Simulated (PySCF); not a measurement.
# 2,1,3-benzothiadiazole (C₆H₄N₂S): a tour of settings, part 2 of 2

PySCF 2.14.0. Atoms count from 0.

## (4) TDDFT and polarisability: PBE0/def2-SVPD

What the job is given:

```
{"job": {"kind": "uv", "xc": "PBE0", "basis": "def2-SVPD", "nstates": 25, "ntriplets": 5, "tda": false, "grid": 1}, "charge": 0, "multiplicity": 1}
C     -1.431391     0.807776     0.152743
C     -1.534957    -0.598974     0.101529
C     -0.434007    -1.398941    -0.023113
C      0.824501    -0.779376    -0.102925
N      2.017339    -1.364417    -0.227787
S      3.144587    -0.221399    -0.276614
N      2.196051     1.067845    -0.143401
C      0.929958     0.656042    -0.052903
C     -0.224892     1.445353     0.078932
H     -2.336548     1.387949     0.254057
H     -2.515930    -1.046262     0.163726
H     -0.503022    -2.474201    -0.060777
H     -0.136077     2.519093     0.118805
```

Level: TDDFT PBE0/def2-SVPD, vertical, gas phase, core orbitals frozen in the response.

The log of the run:

```text
final grid: 57528 points
cycle   1  E = -737.7916553104  dE =  1.971e+00  |g| = 4.093e-01  |ddm| = 1.278e+01
cycle   2  E = -737.7423823006  dE =  4.927e-02  |g| = 5.773e-01  |ddm| = 2.789e+00
cycle   3  E = -737.8357828072  dE = -9.340e-02  |g| = 9.003e-02  |ddm| = 2.232e+00
cycle   4  E = -737.8376272878  dE = -1.844e-03  |g| = 4.904e-02  |ddm| = 4.056e-01
cycle   5  E = -737.8381918656  dE = -5.646e-04  |g| = 9.785e-03  |ddm| = 1.594e-01
cycle   6  E = -737.8382115542  dE = -1.969e-05  |g| = 3.666e-03  |ddm| = 4.452e-02
cycle   7  E = -737.8382150437  dE = -3.489e-06  |g| = 5.249e-04  |ddm| = 1.578e-02
cycle   8  E = -737.8382151328  dE = -8.919e-08  |g| = 2.607e-04  |ddm| = 3.541e-03
cycle   9  E = -737.8382151516  dE = -1.878e-08  |g| = 1.604e-04  |ddm| = 1.420e-03
cycle  10  E = -737.8382151588  dE = -7.193e-09  |g| = 3.584e-05  |ddm| = 4.581e-04
cycle  11  E = -737.8382151590  dE = -2.201e-10  |g| = 3.084e-05  |ddm| = 1.897e-04
converged SCF energy = -737.8382151590

Static polarisability (au): isotropic 99.163, principal 54.646 96.989 145.854

Singlet excitations
state   eV       nm        f      main configurations
  1   3.9732    312.1   0.04393   H->L 0.97
  2   4.4061    281.4   0.00000   H-2->L 0.98
  3   4.6544    266.4   0.21764   H-1->L 0.86, H->L+1 0.12
  4   5.1700    239.8   0.00027   H-3->L 0.99
  5   6.0498    204.9   0.01776   H-4->L 0.56, H->L+2 0.40
  6   6.2562    198.2   0.00157   H->L+3 0.97
  7   6.3759    194.5   0.44017   H->L+1 0.56, H-1->L+2 0.28
  8   6.5733    188.6   0.00001   H-1->L+3 0.97
  9   6.6080    187.6   0.00305   H->L+2 0.44, H-4->L 0.38, H-1->L+1 0.12
 10   6.8007    182.3   0.00002   H->L+4 0.98
 11   6.8396    181.3   0.13681   H-1->L+2 0.54, H-5->L 0.31, H->L+1 0.11
 12   7.0736    175.3   0.00001   H-7->L 0.61, H-2->L+2 0.36
 13   7.0993    174.6   0.01128   H-6->L 0.63, H-2->L+1 0.28
 14   7.1253    174.0   0.15632   H-1->L+1 0.80, H->L+2 0.12
 15   7.1291    173.9   0.00054   H-2->L+1 0.54, H-6->L 0.27, H-8->L 0.11
 16   7.1815    172.6   0.01419   H-2->L+3 0.95
 17   7.2306    171.5   0.00001   H->L+5 0.58, H->L+6 0.17, H-2->L+2 0.16
 18   7.2616    170.7   0.00002   H-2->L+2 0.46, H-7->L 0.29, H->L+5 0.18
 19   7.3583    168.5   0.29668   H-5->L 0.58, H->L+1 0.18, H-1->L+2 0.12
 20   7.3869    167.8   0.00542   H-8->L 0.63, H-2->L+1 0.14, H-1->L+4 0.08
 21   7.4520    166.4   0.02552   H-1->L+4 0.75, H-8->L 0.10
 22   7.5821    163.5   0.00000   H->L+6 0.76, H->L+5 0.21
 23   7.5937    163.3   0.00666   H->L+7 0.90
 24   7.6641    161.8   0.00000   H-3->L+1 0.97
 25   7.8122    158.7   0.00142   H-3->L+2 0.72, H-8->L 0.11, H-1->L+5 0.10

Triplet excitations (Tamm-Dancoff, eV): 2.5962 3.3466 3.8474 4.4361 4.7570
```

Wall time 60 s (1 thread of Arm Neoverse V1, shared host); peak memory 0.94 GiB.

The orbitals next to the gap, with their largest atomic shares:

```
orbital     eV                      atoms
 HOMO−3  -9.22  N4 20 %, N6 20 %, C3 14 %
 HOMO−2  -8.54   N6 41 %, N4 40 %, S5 7 %
 HOMO−1  -7.75  S5 28 %, C1 13 %, C0 13 %
   HOMO  -7.17  C8 19 %, C2 19 %, N6 12 %
   LUMO  -2.50  S5 25 %, N4 16 %, N6 16 %
 LUMO+1  -0.01  C1 19 %, C0 19 %, C7 13 %
 LUMO+2   0.04  C8 16 %, C2 16 %, C3 13 %
```

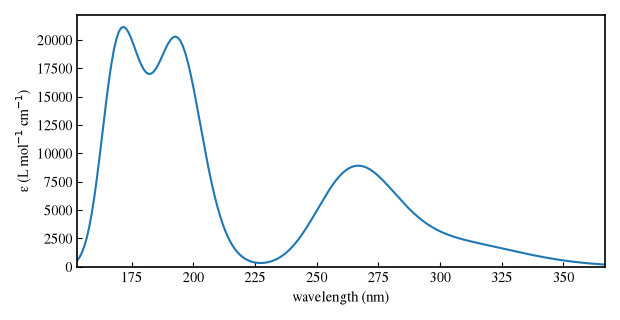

Absorption spectrum: each of the 25 states is a Gaussian band of 0.4 eV half-width at 1/e. Beyond the last state computed it falls off for lack of states.

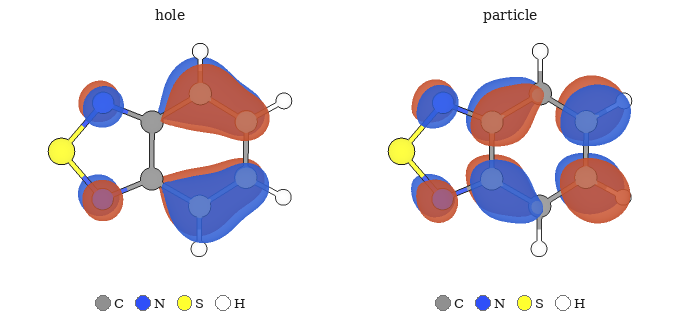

Leading natural transition orbitals of singlet state 7: the electron leaves the hole (left) for the particle orbital (right).

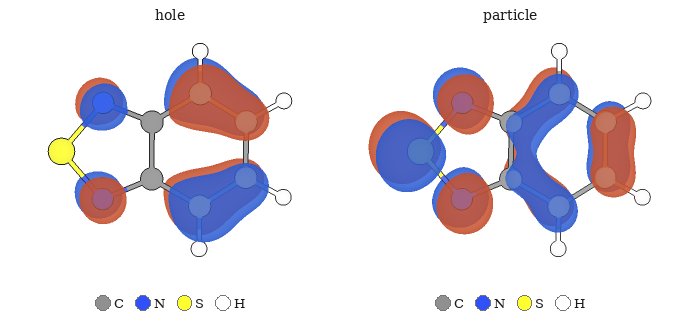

Leading natural transition orbitals of singlet state 1: the electron leaves the hole (left) for the particle orbital (right).

Ground-state properties from the same run:

```
           property  computed
  dipole moment (D)      1.83
polarisability (Å³)     14.69
 HOMO–LUMO gap (eV)      4.67
      −ε(HOMO) (eV)      7.17
```

## (5) J couplings: HF/aug-cc-pVDZ

The job, as its differences from that of step 4:

```diff
@@ -1,2 +1,2 @@
-{"job": {"kind": "uv", "xc": "PBE0", "basis": "def2-SVPD", "nstates": 25, "ntriplets": 5, "tda": false, "grid": 1}, "charge": 0, "multiplicity": 1}
+{"job": {"kind": "j", "xc": "HF", "basis": "aug-cc-pVDZ", "scf": {"level_shift": 2.0, "max_cycle": 65}}, "charge": 0, "multiplicity": 3}
 C     -1.431391     0.807776     0.152743
```

Level: HF/aug-cc-pVDZ.

The log of the run:

```text
NotImplementedError: this response code serves closed shells only; the SCF ended at -735.90402642 Eh with <S^2> = 2.2258
```

Run time: 52 s. Hardware: 1 thread of Arm Neoverse V1, shared host; peak memory 0.86 GiB.

**What went wrong.** The input makes an open shell, and this response code serves closed shells alone. Cure: restore the closed-shell charge and spin, or use an unrestricted response code.

## (6) Indirect couplings: CAM-B3LYP/Sadlej pVTZ in water

The job, as its differences from that of step 5:

```diff
@@ -1,2 +1,2 @@
-{"job": {"kind": "j", "xc": "HF", "basis": "aug-cc-pVDZ", "scf": {"level_shift": 2.0, "max_cycle": 65}}, "charge": 0, "multiplicity": 3}
+{"job": {"kind": "j", "xc": "CAM-B3LYP", "basis": "Sadlej pVTZ", "solvent": "water"}, "charge": 0, "multiplicity": 1}
 C     -1.431391     0.807776     0.152743
```

With the program's defaults for keys left out, this is: CAM-B3LYP/Sadlej pVTZ indirect spin-spin coupling, non-relativistic, IEF-PCM water.

The log of the run:

```text
coarse grid: 12744 points
cycle   1  E = -738.5531805960  dE =  2.322e+00  |g| = 4.112e-01  |ddm| = 1.769e+02
cycle   2  E = -738.5709611584  dE = -1.778e-02  |g| = 3.448e-01  |ddm| = 1.089e+01
cycle   3  E = -738.5968398378  dE = -2.588e-02  |g| = 5.569e-02  |ddm| = 3.767e+00
cycle   4  E = -738.5975306880  dE = -6.909e-04  |g| = 2.692e-02  |ddm| = 1.080e+00
cycle   5  E = -738.5977045362  dE = -1.738e-04  |g| = 6.405e-03  |ddm| = 6.206e-01
cycle   6  E = -738.5977210499  dE = -1.651e-05  |g| = 2.005e-03  |ddm| = 9.394e-02
cycle   7  E = -738.5977238645  dE = -2.815e-06  |g| = 1.086e-03  |ddm| = 4.070e-02
final grid: 122472 points
cycle   8  E = -738.6229477755  dE = -2.255e-05  |g| = 2.496e-03  |ddm| = 3.369e+00
cycle   9  E = -738.6229481580  dE = -3.825e-07  |g| = 2.500e-03  |ddm| = 3.671e-01
cycle  10  E = -738.6229494633  dE = -1.305e-06  |g| = 6.213e-04  |ddm| = 4.097e-02
cycle  11  E = -738.6229495452  dE = -8.183e-08  |g| = 2.565e-04  |ddm| = 6.799e-03
cycle  12  E = -738.6229495649  dE = -1.971e-08  |g| = 8.607e-05  |ddm| = 6.258e-03
cycle  13  E = -738.6229495679  dE = -3.033e-09  |g| = 3.105e-05  |ddm| = 2.159e-03
cycle  14  E = -738.6229495688  dE = -8.338e-10  |g| = 1.553e-05  |ddm| = 4.391e-04
converged SCF energy = -738.6229495688

Indirect spin-spin couplings (Hz)
  i      j    bonds     total        FC       PSO       DSO        SD
  0 C    9 H    1    151.046   150.428    -0.284     0.901         -
  0 C   10 H    2      1.795     2.777    -0.702    -0.279         -
  0 C   11 H    3      7.987     8.243     0.221    -0.476         -
  0 C   12 H    2      0.291     1.861    -1.206    -0.365         -
  1 C    9 H    2      1.793     2.775    -0.702    -0.279         -
  1 C   10 H    1    151.071   150.454    -0.284     0.901         -
  1 C   11 H    2      0.289     1.859    -1.205    -0.365         -
  1 C   12 H    3      7.987     8.242     0.221    -0.476         -
  2 C    9 H    3      7.549     7.802     0.227    -0.480         -
  2 C   10 H    2      0.753     2.279    -1.205    -0.322         -
  2 C   11 H    1    154.878   154.174    -0.278     0.981         -
  2 C   12 H    4     -2.089    -1.941     0.263    -0.411         -
  3 C    9 H    4     -1.646    -1.534     0.206    -0.319         -
  3 C   10 H    3     10.104    10.303     0.173    -0.371         -
  3 C   11 H    2     -0.427     0.367    -0.712    -0.082         -
  3 C   12 H    3      5.089     5.233     0.220    -0.365         -
  4 N    9 H    5     -0.449    -0.526    -0.059     0.136         -
  4 N   10 H    4     -0.325    -0.336    -0.106     0.118         -
  4 N   11 H    3     -1.111    -1.221     0.164    -0.055         -
  4 N   12 H    4      0.605     0.436     0.012     0.157         -
  5 S   11 H    4      0.231     0.112     0.208    -0.089         -
  5 S   12 H    4      0.231     0.113     0.208    -0.089         -
  6 N    9 H    4     -0.325    -0.336    -0.107     0.118         -
  6 N   10 H    5     -0.449    -0.526    -0.059     0.136         -
  6 N   11 H    4      0.606     0.436     0.012     0.157         -
  6 N   12 H    3     -1.110    -1.219     0.164    -0.055         -
  7 C    9 H    3     10.107    10.305     0.173    -0.371         -
  7 C   10 H    4     -1.650    -1.537     0.206    -0.319         -
  7 C   11 H    3      5.087     5.232     0.220    -0.365         -
  7 C   12 H    2     -0.426     0.367    -0.712    -0.082         -
  8 C    9 H    2      0.750     2.276    -1.205    -0.322         -
  8 C   10 H    3      7.548     7.801     0.227    -0.480         -
  8 C   11 H    4     -2.089    -1.941     0.263    -0.411         -
  8 C   12 H    1    154.888   154.184    -0.278     0.981         -
  9 H   10 H    3      5.633     5.697     0.195    -0.258         -
  9 H   11 H    4     -0.412     0.124     1.253    -1.790         -
  9 H   12 H    3      7.239     7.455     0.209    -0.424         -
 10 H   11 H    3      7.245     7.461     0.209    -0.425         -
 10 H   12 H    4     -0.413     0.124     1.253    -1.789         -
 11 H   12 H    5      0.735     1.285     1.245    -1.794         -
```

Wall time 54 s (1 thread of Arm Neoverse V1, shared host); peak memory 1.4 GiB.

The run ended normally, but its values are not to be used for the molecule: the state lies near a triplet instability (lowest triplet Hessian root 0.045 Eh), which can inflate the couplings, so they are set aside. Its HOMO lies at -8.18 eV, against -10.11 eV in step 2 (CAM-B3LYP/MINI), a different level, so the two don't compare directly.

## (7) Outcome

This closing draws on all 2 parts.

```
                                                                quantity                                            value
13C shifts against TMS (CAM-B3LYP/MINI, means over atoms taken as alike)                          120.5, 114.8, 109.8 ppm
 1H shifts against TMS (CAM-B3LYP/MINI, means over atoms taken as alike)                                   9.42, 8.90 ppm
15N shifts against NH3 (CAM-B3LYP/MINI, means over atoms taken as alike)                                        429.0 ppm
                                        shieldings of S (CAM-B3LYP/MINI)                                     S5 265.3 ppm
                                   surface potential, least and greatest                               -1.42 V and 1.02 V
                                         lowest singlet (PBE0/def2-SVPD)                      3.97 eV (312 nm), f = 0.044
                                brightest single state of those computed                      state 7, 6.38 eV, f = 0.440
                                                          lowest triplet                                          2.60 eV
                                           property runs in this session  5, of which 2 failed and 2 gave unsound results
```

In words: Single values in the summary come from the first run of each kind that ended normally (CAM-B3LYP/MINI; PBE0/def2-SVPD), which need not be the best level. A minimal basis gives no usable values, so read them as a test of settings alone. At CAM-B3LYP/MINI: Shielding is most anisotropic at N4, N6 (span 945 ppm, paramagnetic term -438 ppm). NICS(1)zz of -22 ppm above the planar ring from C0 marks a diatropic (aromatic) ring current. NICS(1)zz of -39 ppm above the planar ring from C3 marks a diatropic (aromatic) ring current. By nearest atom (CAM-B3LYP/MINI), the HOMO sits on C2, C8 about 19 % each; N4, N6 about 17 % each and the LUMO on N4, N6 about 17 % each; S5 17 %. The first singlet state (HOMO→LUMO 0.97) lies at 3.97 eV and is weak; of the 25 states computed, the strongest absorption comes from state 7 at 6.38 eV. The lowest triplet lies 1.38 eV below the lowest singlet (triplets in Tamm-Dancoff, singlets in full TDDFT).
